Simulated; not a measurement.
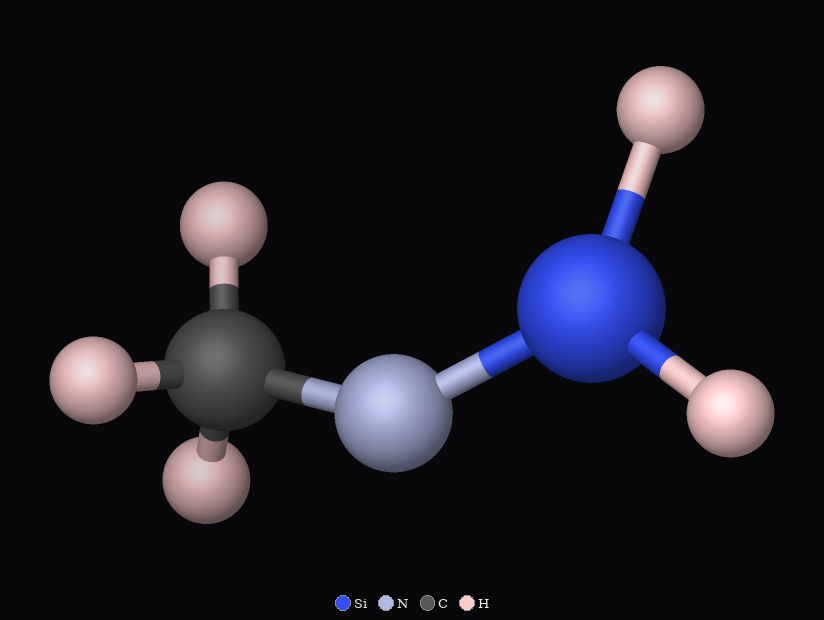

The geometry was computed by an optimisation with PBE0-D4/def2-TZVP. Method: RKS PBE0-D4/def2-TZVP.

> Estimate the harmonic zero-point energy.

151.8 kJ/mol.

> Give the dispersion correction at this level.

−10.5 kJ/mol.

> Estimate the dipole moment.

1.62 D.

Timing: the PBE0-D4/def2-TZVP vibrational analysis behind this (8 atoms in its input) took 34 s of wall time on 4 threads of Arm Neoverse V2. The host was shared, and the program was a development build.
